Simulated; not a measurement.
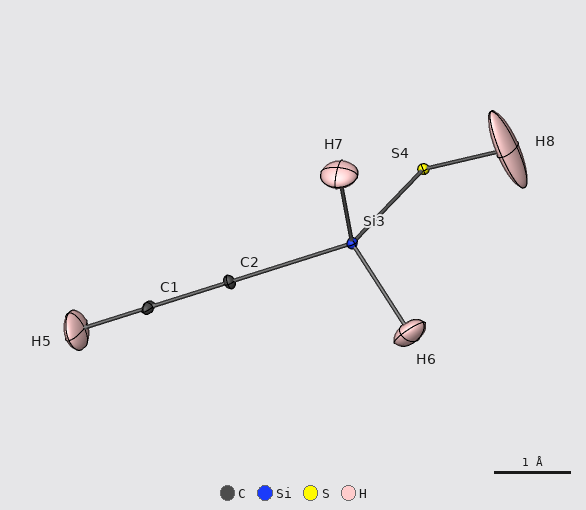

Displacement ellipsoids at the 50 % level, from the internal vibrations of the free molecule (harmonic, no overall translation or rotation; no half-axis is drawn under 0.075 Å). Vibrations computed with RKS PBE0-D4/def2-TZVP. Temperature: 100 K.

**Which atom moves most?**

H8, with U_eq = 0.0570 Å².

**Does H8 move more along its bond or across it?**

Across it: the root-mean-square amplitude is 0.089 Å along the bond and up to 0.372 Å across, since bending and torsion are softer than stretching.

List U_eq and the three principal root-mean-square amplitudes for each kind of atom.

```tsv
atom	U_eq (Å²)	rms amplitudes (Å)
C1	0.0032	0.032, 0.039, 0.084
C2	0.0031	0.040, 0.059, 0.064
Si3	0.00090	0.016, 0.024, 0.043
S4	0.00096	0.011, 0.021, 0.048
H5	0.0262	0.078, 0.168, 0.210
H6, H7	0.0188	0.089, 0.149, 0.162
H8	0.0570	0.088, 0.159, 0.372
```

Run time: the PBE0-D4/def2-TZVP vibrational analysis behind this (8 atoms in its input) took 2 min of wall time on 2 threads of Arm Neoverse V1. Command: `dft run in.yaml --threads 2 --pin off --events-out ev --progress --plain --max-ram 4352MiB`. The host was shared, and the program was a development build.
